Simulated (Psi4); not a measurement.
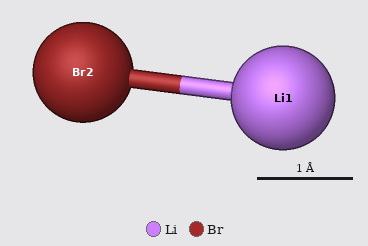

**Figure 1.** The structure as given in the input (ball-and-stick view, seen at a tilt; atoms are numbered from 1 in the order of the input). Sticks mark near contacts. Bond lengths as drawn: Br–Li 2.17 Å.

**Single-point calculation of LiBr**

LiBr, SMILES [Li][Br], computed with CCSD(T)/def2-TZVPP, RHF (Psi4 1.11).

The geometry comes from this level: PBE0-D4/def2-TZVP.

### Input file (job.py)
```python
import psi4

psi4.set_memory('1600 MB')
psi4.set_num_threads(1)
psi4.set_output_file('psi4.out', False)

geom = psi4.geometry("""
0 1
Li    -0.910300     0.277700    -0.476100
Br     0.939700    -0.337900     0.480100
symmetry c1
""")

psi4.set_options({
    'basis': 'def2-TZVPP',
    'reference': 'rhf',
    'scf_type': 'pk',
    'num_frozen_docc': 9,
    'diis_max_vecs': 4,
})

E = psi4.energy("ccsd(t)")
print(f'total energy {E:.8f} hartree = {E * 27.211386:.5f} eV')
for k, v in sorted(psi4.core.scalar_variables().items()):
    print(f'{k:45s} {v:18.10f}')
```

Run as:
```bash
python job.py
```

### Output
```
Psi4 1.11 release

   => Loading Basis Set <=

    Name: DEF2-TZVPP
    Role: ORBITAL
    Keyword: BASIS

         ---------------------------------------------------------
                                   SCF
                              RHF Reference
                        1 Threads,   1525 MiB Core
         ---------------------------------------------------------

  ==> Geometry <==

    Molecular point group: c1
    Full point group: C_inf_v

    Geometry (in Angstrom), charge = 0, multiplicity = 1:

       Center              X                  Y                   Z               Mass
    ------------   -----------------  -----------------  -----------------  -----------------
         LI          -0.000000000000     0.000000000000    -1.994288699209     7.016003436600
         BR           0.000000000000    -0.000000000000     0.177296390075    78.918337600000

  Running in c1 symmetry.

  Rotational constants: A = ************  B =      0.55481  C =      0.55481 [cm^-1]
  Rotational constants: A = ************  B =  16632.69129  C =  16632.69129 [MHz]
  Nuclear repulsion =   25.586658977601278

  Charge       = 0
  Multiplicity = 1
  Electrons    = 38
  Nalpha       = 19
  Nbeta        = 19

  ==> Algorithm <==

  SCF Algorithm Type is PK.
  DIIS enabled.
  MOM disabled.
  Fractional occupation disabled.
  Guess Type is SAD.
  Energy threshold   = 1.00e-08
  Density threshold  = 1.00e-08
  Integral threshold = 1.00e-12

  ==> Primary Basis <==

  Basis Set: DEF2-TZVPP
    Blend: DEF2-TZVPP
    Number of shells: 25
    Number of basis functions: 67
    Number of Cartesian functions: 75
    Spherical Harmonics?: true
    Max angular momentum: 3

  ==> Integral Setup <==

  Using in-core PK algorithm.
   Calculation information:
      Number of atoms:                   2
      Number of AO shells:              25
      Number of primitives:             54
      Number of atomic orbitals:        75
      Number of basis functions:        67

      Integral cutoff                 1.00e-12
      Number of threads:                 1

  Performing in-core PK
  Using 5191562 doubles for integral storage.
  We computed 49646 shell quartets total.
  Whereas there are 52975 unique shell quartets.

  ==> DiskJK: Disk-Based J/K Matrices <==

    J tasked:                  Yes
    K tasked:                  Yes
    wK tasked:                  No
    Memory [MiB]:             1144
    Schwarz Cutoff:          1E-12

  Minimum eigenvalue in the overlap matrix is 1.4401745488E-02.
  Reciprocal condition number of the overlap matrix is 3.9115312854E-03.
    Using symmetric orthogonalization.

  ==> Pre-Iterations <==

  SCF Guess: Superposition of Atomic Densities via on-the-fly atomic UHF (no occupation information).

   -------------------------
    Irrep   Nso     Nmo
   -------------------------
     A         67      67
   -------------------------
    Total      67      67
   -------------------------

  ==> Iterations <==

                        Total Energy        Delta E     RMS |[F,P]|

   @RHF iter SAD: -2577.84486669132457   -2.57784e+03   0.00000e+00
   @RHF iter   1: -2579.66612550640548   -1.82126e+00   1.89907e-02 DIIS/ADIIS
   @RHF iter   2: -2579.87106015508198   -2.04935e-01   1.13454e-02 DIIS/ADIIS
   @RHF iter   3: -2579.95103344740392   -7.99733e-02   5.38282e-04 DIIS/ADIIS
   @RHF iter   4: -2579.95120565831439   -1.72211e-04   5.30444e-05 DIIS
   @RHF iter   5: -2579.95121207182183   -6.41351e-06   9.11682e-06 DIIS
   @RHF iter   6: -2579.95121269689071   -6.25069e-07   2.95776e-06 DIIS
   @RHF iter   7: -2579.95121279140267   -9.45120e-08   8.35288e-07 DIIS
   @RHF iter   8: -2579.95121279716204   -5.75938e-09   2.49403e-07 DIIS
   @RHF iter   9: -2579.95121279749401   -3.31966e-10   1.04692e-07 DIIS
   @RHF iter  10: -2579.95121279753175   -3.77440e-11   2.89187e-08 DIIS
   @RHF iter  11: -2579.95121279753948   -7.73070e-12   7.71402e-09 DIIS
  Energy and wave function converged.

  ==> Post-Iterations <==

    Orbital Energies [Eh]
    ---------------------

    Doubly Occupied:

       1A   -489.928274     2A    -65.071382     3A    -58.425748
       4A    -58.425748     5A    -58.425746     6A     -9.744726
       7A     -7.353105     8A     -7.352420     9A     -7.352420
      10A     -3.093927    11A     -3.093565    12A     -3.093565
      13A     -3.092923    14A     -3.092923    15A     -2.492943
      16A     -0.908637    17A     -0.381607    18A     -0.352180
      19A     -0.352180

    Virtual:

      20A     -0.007324    21A      0.083975    22A      0.083975
      23A      0.124919    24A      0.187939    25A      0.348140
      26A      0.354115    27A      0.354115    28A      0.396200
      29A      0.396200    30A      0.426435    31A      0.445857
      32A      0.445857    33A      0.552916    34A      0.552916
      35A      0.567368    36A      0.567368    37A      0.627194
      38A      0.753352    39A      0.753352    40A      0.801905
      41A      1.175822    42A      1.563441    43A      1.680319
      44A      1.680319    45A      1.720502    46A      1.735217
      47A      1.735217    48A      1.891975    49A      1.891975
      50A      1.896236    51A      1.896236    52A      1.941824
      53A      1.941824    54A      1.985177    55A      1.985177
      56A      2.011665    57A      2.266612    58A      4.523018
      59A      4.523018    60A      4.580189    61A      4.591254
      62A      4.591254    63A      6.299251    64A      6.299251
      65A      6.510520    66A      7.995078    67A     14.983416

    Final Occupation by Irrep:
              A
    DOCC [    19 ]
    NA   [    19 ]
    NB   [    19 ]

  @RHF Final Energy: -2579.95121279753948

   => Energetics <=

    Nuclear Repulsion Energy =             25.5866589776012781
    One-Electron Energy =               -3647.0077018362298986
    Two-Electron Energy =                1041.4698300610891692
    Total Energy =                      -2579.9512127975394833

Computation Completed

Properties will be evaluated at   0.000000,   0.000000,   0.000000 [a0]

Properties computed using the SCF density matrix

 Multipole Moments:

 ------------------------------------------------------------------------------------
     Multipole            Electronic (a.u.)      Nuclear  (a.u.)        Total (a.u.)
 ------------------------------------------------------------------------------------

 L = 1.  Multiply by 2.5417464519 to convert [e a0] to [Debye]
 Dipole X            :         -0.0000000            0.0000000           -0.0000000
 Dipole Y            :          0.0000000           -0.0000000            0.0000000
 Dipole Z            :         -3.3515286            0.4204783           -2.9310502
 Magnitude           :                                                    2.9310502

 ------------------------------------------------------------------------------------

	total time  =          1 seconds =       0.02 minutes
 MINTS: Wrapper to libmints.

   Calculation information:
      Number of threads:                 1
      Number of atoms:                   2
      Number of AO shells:              25
      Number of SO shells:              25
      Number of primitives:             54
      Number of atomic orbitals:        75
      Number of basis functions:        67

      Number of irreps:                  1
      Integral cutoff                 1.00e-12
      Number of functions per irrep: [  67 ]

 OEINTS: Overlap, kinetic, potential, dipole, and quadrupole integrals
         stored in file 35.

      Computing two-electron integrals...done
      Computed 477368 non-zero two-electron integrals.
        Stored in file 33.

	Wfn Parameters:
	--------------------
	Wavefunction         = CCSD_T
	Number of irreps     = 1
	Number of MOs        = 67
	Number of active MOs = 58
	AO-Basis             = NONE
	Semicanonical        = false
	Reference            = RHF
	Print Level          = 1

	IRREP	# MOs	# FZDC	# DOCC	# SOCC	# VIRT	# FZVR
	-----	-----	------	------	------	------	------
	 A	   67	    9	    10	    0	    48	    0
	Transforming integrals...
	IWL integrals will be deleted.
	(OO|OO)...
	Presorting SO-basis two-electron integrals.
	Sorting File: SO Ints (nn|nn) nbuckets = 1
	Constructing frozen core operators
	Starting first half-transformation.
	Sorting half-transformed integrals.
	First half integral transformation complete.
	Starting second half-transformation.
	Two-electron integral transformation complete.
	(OO|OV)...
	Starting second half-transformation.
	Two-electron integral transformation complete.
	(OO|VV)...
	Starting second half-transformation.
	Two-electron integral transformation complete.
	(OV|OO)...
	Starting first half-transformation.
	Sorting half-transformed integrals.
	First half integral transformation complete.
	Starting second half-transformation.
	Two-electron integral transformation complete.
	(OV|OV)...
	Starting second half-transformation.
	Two-electron integral transformation complete.
	(OV|VV)...
	Starting second half-transformation.
	Two-electron integral transformation complete.
	(VV|OO)...
	Starting first half-transformation.
	Sorting half-transformed integrals.
	First half integral transformation complete.
	Starting second half-transformation.
	Two-electron integral transformation complete.
	(VV|OV)...
	Starting second half-transformation.
	Two-electron integral transformation complete.
	(VV|VV)...
	Starting second half-transformation.
	Two-electron integral transformation complete.
	Frozen core energy     =  -2430.13588407713041

	Size of irrep 0 of <ab|cd> integrals:      5.308 (MW) /     42.467 (MB)
	Total:                                     5.308 (MW) /     42.467 (MB)

	Size of irrep 0 of <ia|bc> integrals:      1.106 (MW) /      8.847 (MB)
	Total:                                     1.106 (MW) /      8.847 (MB)

	Size of irrep 0 of tijab amplitudes:       0.230 (MW) /      1.843 (MB)
	Total:                                     0.230 (MW) /      1.843 (MB)

	Nuclear Rep. energy          =     25.58665897760128
	SCF energy                   =  -2579.95121279753948
	One-electron energy          =   -310.89507420641939
	Two-electron energy          =    135.49308650841047
	Reference energy             =  -2579.95121279753812

	total time  =          2 seconds =       0.03 minutes
            **************************
            *                        *
            *        CCENERGY        *
            *                        *
            **************************

    Nuclear Rep. energy (wfn)     =   25.586658977601278
    SCF energy          (wfn)     = -2579.951212797539483
    Reference energy    (file100) = -2579.951212797538119

    Input parameters:
    -----------------
    Wave function   =     CCSD_T
    Reference wfn   =     RHF
    Brueckner       =     No
    Memory (Mbytes) =     1600.0
    Maxiter         =     50
    R_Convergence   =     1.0e-07
    E_Convergence   =     1.0e-06
    Restart         =     Yes
    DIIS            =     Yes
    AO Basis        =     NONE
    ABCD            =     NEW
    Cache Level     =     2
    Cache Type      =     LOW
    Print Level     =     1
    Num. of threads =     1
    # Amps to Print =     10
    Print MP2 Amps? =     No
    Analyze T2 Amps =     No
    Print Pair Ener =     No
    Local CC        =     No
    SCS-MP2         =     False
    SCSN-MP2        =     False
    SCS-CCSD        =     False

MP2 correlation energy -0.3146469616318353
                Solving CC Amplitude Equations
                ------------------------------
  Iter             Energy              RMS        T1Diag      D1Diag    New D1Diag    D2Diag
  ----     ---------------------    ---------   ----------  ----------  ----------   --------
     0        -0.314646961631835    0.000e+00    0.000000    0.000000    0.000000    0.124434
     1        -0.318557905464916    3.530e-02    0.003838    0.008718    0.008718    0.132658
     2        -0.324949456881299    9.477e-03    0.004036    0.010219    0.010219    0.136557
     3        -0.325017595623791    3.221e-03    0.004432    0.011038    0.011038    0.137320
     4        -0.324910059055149    1.049e-03    0.004564    0.011400    0.011400    0.137507
     5        -0.324930977556151    4.694e-04    0.004631    0.011599    0.011599    0.137545
     6        -0.324935288558470    1.532e-04    0.004659    0.011675    0.011675    0.137538
     7        -0.324932227686372    4.805e-05    0.004664    0.011689    0.011689    0.137530
     8        -0.324932670733854    1.511e-05    0.004664    0.011693    0.011693    0.137528
     9        -0.324932867689397    5.275e-06    0.004665    0.011695    0.011695    0.137529
    10        -0.324932612095809    1.904e-06    0.004664    0.011695    0.011695    0.137529
    11        -0.324932678736369    4.837e-07    0.004664    0.011695    0.011695    0.137529
    12        -0.324932664367068    1.399e-07    0.004664    0.011695    0.011695    0.137529
    13        -0.324932665270282    4.347e-08    0.004664    0.011695    0.011695    0.137529

    Iterations converged.

    Largest TIA Amplitudes:
              8   2         0.0063048624
              9   1         0.0063048624
              7   0         0.0060425136
              6   4        -0.0054960819
              6  21        -0.0054889016
              6  20         0.0054834642
              7   4         0.0049005086
              3  24         0.0037326929
              4  23         0.0037326929
              0  25        -0.0034979498

    Largest TIjAb Amplitudes:
      7   7  10  10        -0.0328874073
      8   8  11  11        -0.0287986301
      9   9  12  12        -0.0287986301
      8   8  13  13        -0.0287457727
      8   8  14  14        -0.0287457727
      9   9  13  13        -0.0287457727
      9   9  14  14        -0.0287457727
      7   7  17  17        -0.0254008238
      5   5  22  22        -0.0196500765
      8   9  11  12        -0.0195315481

    SCF energy       (wfn)                    = -2579.951212797539483
    Reference energy (file100)                = -2579.951212797538119

    Opposite-spin MP2 correlation energy      =   -0.227508967232238
    Same-spin MP2 correlation energy          =   -0.087137994399597
    Singles MP2 correlation energy            =   -0.000000000000000
    MP2 correlation energy                    =   -0.314646961631835
      * MP2 total energy                      = -2580.265859759169871

    Opposite-spin CCSD correlation energy     =   -0.243899336736788
    Same-spin CCSD correlation energy         =   -0.081033328533493
    Singles CCSD correlation energy           =    0.000000000000000
    CCSD correlation energy                   =   -0.324932665270282
      * CCSD total energy                     = -2580.276145462808472

            **************************
            *                        *
            *        CCTRIPLES       *
            *                        *
            **************************

    Wave function   =    CCSD_T
    Reference wfn   =      RHF

    Nuclear Rep. energy (wfn)                =   25.586658977601278
    SCF energy          (wfn)                = -2579.951212797539483
    Reference energy    (file100)            = -2579.951212797538119
    CCSD energy         (file100)            =   -0.324932665270282
    Total CCSD energy   (file100)            = -2580.276145462808472

    Number of ijk index combinations:              220
    Approx. words needed per explicit thread:          442368
    Number of threads for explicit ijk threading:    1

    MKL num_threads set to 1 for explicit threading.

    (T) energy                                =   -0.009072412833695
      * CCSD(T) total energy                  = -2580.285217875642047
```

### Standard output
```
total energy -2580.28521788 hartree = -70213.13705 eV
(T) CORRECTION ENERGY                              -0.0090724128
CC D1 DIAGNOSTIC                                    0.0116949867
CC D2 DIAGNOSTIC                                    0.1375288965
CC NEW D1 DIAGNOSTIC                                0.0116949867
CC T1 DIAGNOSTIC                                    0.0046644441
CCSD CORRELATION ENERGY                            -0.3249326653
CCSD DOUBLES ENERGY                                -0.3249326653
CCSD ITERATIONS                                    13.0000000000
CCSD OPPOSITE-SPIN CORRELATION ENERGY              -0.2438993367
CCSD SAME-SPIN CORRELATION ENERGY                  -0.0810333285
CCSD SINGLES ENERGY                                 0.0000000000
CCSD TOTAL ENERGY                               -2580.2761454628
CCSD(T) CORRELATION ENERGY                         -0.3340050781
CCSD(T) TOTAL ENERGY                            -2580.2852178756
CURRENT CORRELATION ENERGY                         -0.3340050781
CURRENT ENERGY                                  -2580.2852178756
CURRENT REFERENCE ENERGY                        -2579.9512127975
DD SOLVATION ENERGY                                 0.0000000000
HF KINETIC ENERGY                                2579.9274791207
HF POTENTIAL ENERGY                             -5159.8786919182
HF TOTAL ENERGY                                 -2579.9512127975
HF VIRIAL RATIO                                     2.0000091994
MP2 CORRELATION ENERGY                             -0.3146469616
MP2 DOUBLES ENERGY                                 -0.3146469616
MP2 OPPOSITE-SPIN CORRELATION ENERGY               -0.2275089672
MP2 SAME-SPIN CORRELATION ENERGY                   -0.0871379944
MP2 SINGLES ENERGY                                 -0.0000000000
MP2 TOTAL ENERGY                                -2580.2658597592
NUCLEAR REPULSION ENERGY                           25.5866589776
ONE-ELECTRON ENERGY                             -3647.0077018362
PCM POLARIZATION ENERGY                             0.0000000000
PE ENERGY                                           0.0000000000
SCF ITERATION ENERGY                            -2579.9512127975
SCF ITERATIONS                                     11.0000000000
SCF TOTAL ENERGY                                -2579.9512127975
TWO-ELECTRON ENERGY                              1041.4698300611
```

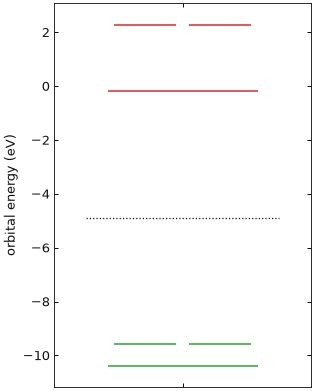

**Figure 2.** Orbital energies near the frontier (SCF reference); the dotted line parts filled from empty levels, and levels within 0.02 eV of each other stand side by side. Highest filled −9.58 eV, lowest empty −0.20 eV, 9.38 eV apart.

### Key numbers

```tsv
quantity	value
outcome	converged
total energy	−2580.285218 hartree
SCF energy	−2579.951213 hartree
MP2 energy	−2580.265860 hartree
CCSD energy	−2580.276145 hartree
correlation energy	−0.334005 hartree
(T) correction	−0.009072 hartree
basis functions	67
T1 diagnostic	0.005
HOMO of the SCF reference	−9.58 eV
LUMO of the SCF reference	−0.20 eV
hardware	1 thread of Intel Xeon @ 2.50GHz (Skylake/Cascade Lake), 192 GiB of memory available, shared host
wall time	15 s
peak memory	0.33 GiB
```
